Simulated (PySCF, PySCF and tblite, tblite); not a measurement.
# C₆H₁₀F₂: a scan of pseudorotation, part 4 of 4

PySCF and tblite. Atoms count from 0.

### 17 Couplings, coordinate held at 216.1: B3LYP/pcJ-1+6-31G*

Job settings and geometry (Å):

```
{"job": {"kind": "j", "xc": "B3LYP", "basis": {"default": "6-31G*", "H": "pcJ-1", "F": "pcJ-1"}, "nuclei": ["H", "F"], "every": 4, "pop": false}, "charge": 0, "multiplicity": 1}
C      2.106012    -0.302900     0.090931
C      0.766332     0.401670    -0.071513
C     -0.032356    -0.103080    -1.296748
C     -1.479825    -0.323423    -0.834788
C     -1.554876     0.312591     0.549000
F     -2.503232    -0.271337     1.336272
F     -1.938751     1.621344     0.467362
C     -0.157177     0.190971     1.134198
H      2.727805    -0.140220    -0.786145
H      2.633715     0.080680     0.960888
H      1.961832    -1.373710     0.219298
H      0.944901     1.475014    -0.184313
H      0.392497    -1.034862    -1.669638
H      0.009059     0.627406    -2.102958
H     -2.212417     0.128799    -1.501266
H     -1.715498    -1.382034    -0.729613
H      0.005839     0.914585     1.930744
H     -0.048051    -0.815749     1.540024
```

What it wrote:

```text
coarse grid: 14888 points
cycle   1  E = -434.2837254664  dE =  9.230e-01  |g| = 8.028e-01  |ddm| = 3.444e+00
cycle   2  E = -434.1879985344  dE =  9.573e-02  |g| = 1.142e+00  |ddm| = 1.205e+00
cycle   3  E = -434.4023804383  dE = -2.144e-01  |g| = 9.083e-02  |ddm| = 6.948e-01
cycle   4  E = -434.4038135179  dE = -1.433e-03  |g| = 4.293e-02  |ddm| = 1.029e-01
cycle   5  E = -434.4042099563  dE = -3.964e-04  |g| = 6.540e-03  |ddm| = 4.005e-02
cycle   6  E = -434.4042188401  dE = -8.884e-06  |g| = 2.351e-03  |ddm| = 8.728e-03
final grid: 144176 points
cycle   7  E = -434.3776832182  dE = -1.168e-04  |g| = 1.021e-02  |ddm| = 3.342e-02
cycle   8  E = -434.3776611556  dE =  2.206e-05  |g| = 1.487e-02  |ddm| = 1.944e-02
cycle   9  E = -434.3777048780  dE = -4.372e-05  |g| = 9.687e-04  |ddm| = 1.181e-02
cycle  10  E = -434.3777050150  dE = -1.371e-07  |g| = 4.075e-04  |ddm| = 8.978e-04
cycle  11  E = -434.3777050483  dE = -3.327e-08  |g| = 5.652e-05  |ddm| = 3.549e-04
cycle  12  E = -434.3777050490  dE = -6.538e-10  |g| = 1.939e-05  |ddm| = 7.186e-05
converged SCF energy = -434.3777050490

Indirect spin-spin couplings (Hz)
  i      j    bonds     total        FC       PSO       DSO        SD
  5 F    6 F    2    213.420    57.768    79.204    -0.253    76.700
  5 F    8 H    5      2.752     3.041     0.767    -1.066     0.010
  5 F   11 H    4     -1.511    -0.497     0.383    -1.380    -0.017
  5 F   12 H    4      0.248     0.601     0.852    -1.079    -0.127
  5 F   14 H    3     -1.926    -1.542     0.317    -0.631    -0.070
  5 F   15 H    3     10.246    10.020     0.364     0.635    -0.773
  5 F   16 H    3     -1.667    -1.318     0.183    -0.451    -0.081
  5 F   17 H    3      7.572     6.992     0.679     0.553    -0.652
  6 F    8 H    5      0.791     0.840     0.833    -0.857    -0.025
  6 F   10 H    5      0.850     0.980     0.896    -1.003    -0.023
  6 F   11 H    4      0.968     0.429    -0.103     0.763    -0.121
  6 F   14 H    3     19.322    19.721    -0.337     0.624    -0.687
  6 F   15 H    3     25.507    26.945     0.516    -1.821    -0.134
  6 F   16 H    3     13.987    14.176    -0.131     0.505    -0.563
  6 F   17 H    3     25.888    27.555     0.317    -1.859    -0.125
  8 H    9 H    2    -14.159   -13.654     2.089    -2.594         -
  8 H   10 H    2    -13.277   -12.798     2.026    -2.505         -
  8 H   11 H    3      3.936     3.985     0.165    -0.214         -
  8 H   13 H    4     -0.263    -0.279    -0.126     0.143         -
  8 H   14 H    5     -0.185     0.104     0.744    -1.033         -
  8 H   15 H    5     -0.248    -0.000     0.583    -0.831         -
  8 H   16 H    4     -1.055    -0.612     0.973    -1.416         -
  8 H   17 H    4     -0.155     0.283     0.959    -1.396         -
  9 H   10 H    2    -13.309   -12.827     2.013    -2.494         -
  9 H   11 H    3      3.627     3.660     0.133    -0.166         -
  9 H   12 H    4      0.158     0.613     1.040    -1.495         -
  9 H   13 H    4     -0.663    -0.216     1.037    -1.484         -
  9 H   14 H    5      0.162     0.549     0.978    -1.366         -
  9 H   15 H    5     -0.374    -0.063     0.721    -1.032         -
  9 H   17 H    4     -0.198    -0.265    -0.243     0.311         -
 10 H   11 H    3     12.743    13.625     1.787    -2.669         -
 10 H   13 H    4     -0.605    -0.192     0.910    -1.323         -
 10 H   14 H    5     -0.165     0.166     0.781    -1.113         -
 10 H   16 H    4     -0.521    -0.212     0.628    -0.938         -
 10 H   17 H    4      0.159    -0.391    -1.331     1.882         -
 11 H   12 H    3      6.841     7.536     1.410    -2.105         -
 11 H   13 H    3     12.025    11.686    -0.620     0.959         -
 11 H   14 H    4     -0.463    -0.174     0.572    -0.861         -
 11 H   15 H    4     -1.229    -0.643     1.284    -1.869         -
 11 H   16 H    3      8.452     8.218    -0.443     0.677         -
 11 H   17 H    3     11.959    12.761     1.568    -2.370         -
 12 H   13 H    2    -14.256   -13.967     1.682    -1.971         -
 12 H   14 H    3      2.519     3.048     1.002    -1.531         -
 12 H   15 H    3     14.721    14.462    -0.516     0.776         -
 12 H   16 H    4     -1.209    -0.632     1.285    -1.862         -
 12 H   17 H    4     -0.340    -0.284    -0.008    -0.049         -
 13 H   14 H    3     12.051    11.830    -0.448     0.668         -
 13 H   15 H    3      8.096     8.811     1.388    -2.102         -
 13 H   17 H    4     -1.181    -0.594     1.284    -1.870         -
 14 H   15 H    2    -15.534   -15.248     1.523    -1.809         -
 14 H   16 H    4      2.030     2.593     1.375    -1.938         -
 15 H   16 H    4     -0.491     0.087     1.265    -1.843         -
 15 H   17 H    4      1.702     1.498    -0.629     0.833         -
 16 H   17 H    2    -14.234   -13.987     1.434    -1.681         -
```

It took 48 s on 1 thread of Intel Xeon at 2.80GHz, shared host; peak memory 1.1 GiB.

In short: HOMO -8.52 eV, LUMO 1.07 eV; dipole 2.60 D.

### 18 Couplings, coordinate held at 287.9: B3LYP/pcJ-1+6-31G*

Job settings and geometry (Å):

```
{"job": {"kind": "j", "xc": "B3LYP", "basis": {"default": "6-31G*", "H": "pcJ-1", "F": "pcJ-1"}, "nuclei": ["H", "F"], "every": 4, "pop": false}, "charge": 0, "multiplicity": 1}
C      2.155025    -0.149717     0.198534
C      0.750782     0.372212    -0.063890
C      0.040754    -0.330607    -1.226669
C     -1.432573     0.020998    -1.026232
C     -1.604603     0.120216     0.492799
F     -2.351598    -0.912921     0.982618
F     -2.317004     1.235674     0.833493
C     -0.205783     0.138635     1.111218
H      2.789155     0.019186    -0.668306
H      2.596945     0.359669     1.051330
H      2.132620    -1.216975     0.408053
H      0.798874     1.445376    -0.275034
H      0.183901    -1.409111    -1.142314
H      0.411703    -0.007592    -2.197410
H     -1.666432     0.994160    -1.458621
H     -2.113421    -0.719814    -1.442572
H     -0.134824     0.900498     1.885255
H     -0.021318    -0.837075     1.562827
```

What it wrote:

```text
coarse grid: 14888 points
cycle   1  E = -434.2831524137  dE =  9.297e-01  |g| = 8.100e-01  |ddm| = 3.445e+00
cycle   2  E = -434.1832755138  dE =  9.988e-02  |g| = 1.158e+00  |ddm| = 1.210e+00
cycle   3  E = -434.4038844166  dE = -2.206e-01  |g| = 9.126e-02  |ddm| = 6.978e-01
cycle   4  E = -434.4053604512  dE = -1.476e-03  |g| = 4.306e-02  |ddm| = 1.045e-01
cycle   5  E = -434.4057647248  dE = -4.043e-04  |g| = 6.568e-03  |ddm| = 4.052e-02
cycle   6  E = -434.4057735714  dE = -8.847e-06  |g| = 2.450e-03  |ddm| = 8.568e-03
final grid: 144176 points
cycle   7  E = -434.3791301944  dE = -1.130e-04  |g| = 1.013e-02  |ddm| = 2.903e-02
cycle   8  E = -434.3791082808  dE =  2.191e-05  |g| = 1.479e-02  |ddm| = 1.935e-02
cycle   9  E = -434.3791514661  dE = -4.319e-05  |g| = 9.288e-04  |ddm| = 1.162e-02
cycle  10  E = -434.3791515918  dE = -1.256e-07  |g| = 4.065e-04  |ddm| = 8.809e-04
cycle  11  E = -434.3791516254  dE = -3.364e-08  |g| = 5.224e-05  |ddm| = 3.501e-04
cycle  12  E = -434.3791516260  dE = -5.683e-10  |g| = 1.890e-05  |ddm| = 6.573e-05
converged SCF energy = -434.3791516260

Indirect spin-spin couplings (Hz)
  i      j    bonds     total        FC       PSO       DSO        SD
  5 F    6 F    2    220.301    63.895    79.051    -0.248    77.603
  5 F    8 H    5      1.836     1.975     0.875    -0.985    -0.028
  5 F    9 H    5      0.263     0.227     0.764    -0.787     0.060
  5 F   10 H    5      0.190    -0.007     0.489    -0.234    -0.057
  5 F   12 H    4      0.184    -0.365     0.536     0.131    -0.118
  5 F   13 H    4      0.550     0.743     1.242    -1.416    -0.021
  5 F   14 H    3     13.559    14.781     0.483    -1.573    -0.132
  5 F   15 H    3     18.698    19.409    -0.684     0.751    -0.778
  5 F   16 H    3      0.948     1.415     0.564    -0.978    -0.053
  5 F   17 H    3     20.921    21.183    -0.266     0.950    -0.946
  6 F    8 H    5      1.595     1.755     0.811    -0.943    -0.028
  6 F   10 H    5      0.237     0.418     0.730    -0.965     0.054
  6 F   11 H    4      0.315    -0.298     0.508     0.223    -0.118
  6 F   13 H    4      0.469     0.609     1.121    -1.154    -0.107
  6 F   14 H    3     21.433    21.741    -0.253     0.903    -0.958
  6 F   15 H    3      1.220     1.675     0.632    -1.030    -0.058
  6 F   16 H    3     18.334    19.042    -0.720     0.782    -0.769
  6 F   17 H    3     14.177    15.463     0.406    -1.543    -0.149
  8 H    9 H    2    -14.259   -13.755     2.106    -2.610         -
  8 H   10 H    2    -13.453   -12.967     2.034    -2.521         -
  8 H   11 H    3      3.508     3.552     0.160    -0.204         -
  8 H   12 H    4     -0.286    -0.247     0.034    -0.073         -
  8 H   14 H    5     -0.197     0.011     0.514    -0.722         -
  8 H   15 H    5     -0.282     0.006     0.742    -1.030         -
  8 H   16 H    4     -1.057    -0.617     0.974    -1.414         -
  8 H   17 H    4     -0.182     0.248     0.954    -1.383         -
  9 H   10 H    2    -13.549   -13.067     2.027    -2.509         -
  9 H   11 H    3      3.536     3.589     0.157    -0.210         -
  9 H   12 H    4     -0.457    -0.017     0.985    -1.425         -
  9 H   13 H    4     -1.010    -0.555     1.023    -1.478         -
  9 H   14 H    5     -0.311    -0.015     0.744    -1.040         -
  9 H   17 H    4     -0.151    -0.194    -0.182     0.225         -
 10 H   11 H    3     12.076    12.958     1.791    -2.673         -
 10 H   12 H    4      0.213    -0.304    -1.236     1.753         -
 10 H   13 H    4     -0.464    -0.210     0.539    -0.793         -
 10 H   15 H    5     -0.306    -0.096     0.498    -0.708         -
 10 H   16 H    4     -0.490    -0.203     0.585    -0.871         -
 10 H   17 H    4      0.221    -0.329    -1.338     1.889         -
 11 H   12 H    3     11.694    12.550     1.688    -2.544         -
 11 H   13 H    3      6.085     5.969    -0.117     0.233         -
 11 H   15 H    4     -1.046    -0.509     1.162    -1.699         -
 11 H   16 H    3      8.290     8.099    -0.354     0.544         -
 11 H   17 H    3     11.978    12.793     1.588    -2.403         -
 12 H   13 H    2    -12.878   -12.576     1.680    -1.983         -
 12 H   14 H    3     13.347    14.176     1.603    -2.432         -
 12 H   15 H    3      9.185     9.051    -0.293     0.428         -
 12 H   16 H    4     -0.996    -0.436     1.203    -1.762         -
 13 H   14 H    3      8.938     8.821    -0.195     0.312         -
 13 H   15 H    3      0.248     0.592     0.662    -1.006         -
 13 H   16 H    4      1.423     1.953     1.258    -1.788         -
 13 H   17 H    4     -1.006    -0.462     1.177    -1.721         -
 14 H   15 H    2    -15.647   -15.348     1.511    -1.811         -
 14 H   16 H    4      0.654     0.995     0.739    -1.080         -
 14 H   17 H    4     -0.587     0.042     1.350    -1.979         -
 15 H   16 H    4     -1.114    -0.482     1.446    -2.077         -
 15 H   17 H    4      0.712     1.046     0.699    -1.033         -
 16 H   17 H    2    -15.556   -15.319     1.394    -1.631         -
```

Run time: 48 s. Hardware: 1 thread of Intel Xeon at 2.80GHz, shared host; peak memory 1.1 GiB.

Key values: HOMO -8.54 eV, LUMO 1.09 eV; dipole 2.69 D.

### 19 The scan in numbers

Job settings and geometry (Å):

```
{"job": {"smiles": "CC1CCC(F)(F)C1", "charge": 0, "mult": 1, "motion": "pseudorotation", "what": "5-membered ring", "atoms": [1, 2, 3, 4, 7], "ring": [1, 2, 3, 4, 7], "study": "scan", "drives": [{"terms": [["phase", [1, 2, 3, 4, 7], 1]], "values": [0, 18, 36, 54, 72, 90, 108, 126, 144, 162, 180, 198, 216, 234, 252, 270, 288, 306, 324, 342], "periodic": true}], "seed": 57, "jobs": [{"kind": "nmr", "xc": "PBE0", "basis": "pcSseg-1", "solvent": "chloroform", "every": 2}, {"kind": "j", "xc": "B3LYP", "basis": {"default": "6-31G*", "H": "pcJ-1", "F": "pcJ-1"}, "nuclei": ["H", "F"], "every": 4}], "xc": "PBE0", "basis": "pcSseg-1", "kind": "scan"}, "charge": 0, "multiplicity": 1}
C      2.153852    -0.151387     0.198137
C      0.749184     0.370732    -0.061618
C      0.039871    -0.330816    -1.225458
C     -1.433413     0.020547    -1.024816
C     -1.605728     0.121402     0.494093
F     -2.353311    -0.911947     0.983415
F     -2.317391     1.236608     0.835380
C     -0.207268     0.135633     1.113303
H      2.785794     0.017294    -0.670392
H      2.597702     0.357279     1.050389
H      2.132403    -1.218957     0.406168
H      0.796724     1.444048    -0.271647
H      0.182903    -1.409458    -1.141970
H      0.411075    -0.007057    -2.195836
H     -1.666814     0.993884    -1.457491
H     -2.115263    -0.719292    -1.440520
H     -0.135052     0.898033     1.886909
H     -0.024027    -0.840230     1.565177
```

What it wrote:

```text
coordinate    xTB      DFT (kcal/mol)
   359.90    1.436    1.155
    18.00    1.624        -
    36.00    1.589    1.587
    54.10    1.301        -
    72.20    0.778    1.087
    90.10    0.293        -
   108.00    0.238    0.767
   125.90    0.486        -
   143.90    0.782    0.946
   161.90    1.154        -
   179.90    1.502    1.251
   198.00    1.638        -
   216.10    1.472    0.972
   234.20    1.049        -
   252.20    0.534    0.094
   270.10    0.150        -
   287.90    0.000    0.000
   305.90    0.152        -
   323.80    0.543    0.310
   341.90    1.039        -
```

Shieldings (ppm) of atoms that vary much, hydrogens weighed ten times:

| coordinate (°) | DFT energy (kcal/mol) | F5 | F6 | C1 | H10 | C2 |
| --- | --- | --- | --- | --- | --- | --- |
| 359.9 | 1.16 | 290.1 | 294.3 | 155.4 | 30.75 | 153.6 |
| 36.0 | 1.59 | 284.5 | 291.1 | 154.2 | 30.46 | 155.8 |
| 72.2 | 1.09 | 271.8 | 284.0 | 151.5 | 30.41 | 154.5 |
| 108.0 | 0.77 | 272.9 | 277.7 | 150.7 | 30.46 | 152.7 |
| 143.9 | 0.95 | 287.2 | 282.5 | 153.4 | 30.50 | 153.4 |
| 179.9 | 1.25 | 295.2 | 294.6 | 155.6 | 30.75 | 155.0 |
| 216.1 | 0.97 | 295.0 | 292.3 | 153.6 | 30.92 | 156.0 |
| 252.2 | 0.09 | 288.8 | 280.8 | 150.6 | 30.98 | 153.1 |
| 287.9 | 0.00 | 279.5 | 277.5 | 149.2 | 30.99 | 150.5 |
| 323.8 | 0.31 | 281.4 | 287.8 | 151.7 | 30.93 | 151.2 |

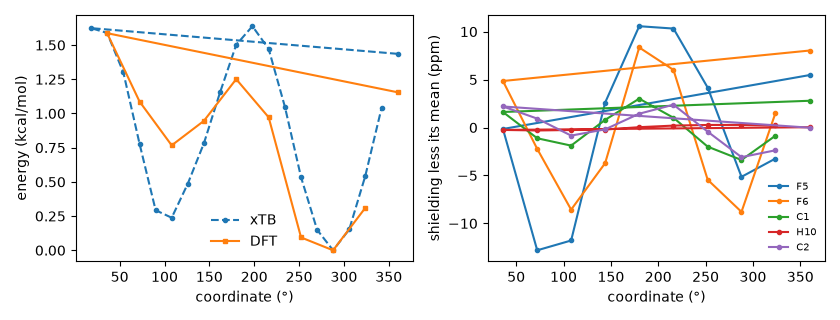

Energy and shieldings along the coordinate.

Couplings (Hz) that vary most among those listed at every point:

| coordinate (°) | F6–H17 | F5–H14 | F5–H16 | F6–H15 | F6–H16 | H13–H15 |
| --- | --- | --- | --- | --- | --- | --- |
| 359.9 | -2.0 | 25.8 | 26.0 | -1.7 | 10.8 | 0.3 |
| 72.2 | -2.0 | 14.3 | 23.4 | 1.9 | 13.2 | 8.1 |
| 143.9 | 15.5 | -2.0 | 0.9 | 23.4 | 26.2 | 14.7 |
| 216.1 | 25.9 | -1.9 | -1.7 | 25.5 | 14.0 | 8.1 |
| 287.9 | 14.2 | 13.6 | 0.9 | 1.2 | 18.3 | 0.2 |

### 20 Outcome

The summary covers parts 1 to 4.

| quantity | value |
| --- | --- |
| energy range along the scan | DFT 1.59, xTB 1.64 kcal/mol |
| range of σ(F5) | 271.8 to 295.2 ppm |

In words: The coupling F6–H17 swings from -2.0 to 25.9 Hz along the coordinate. The DFT energy changes by 1.59 kcal/mol over the points computed, against kT of 0.59 kcal/mol at 298 K.
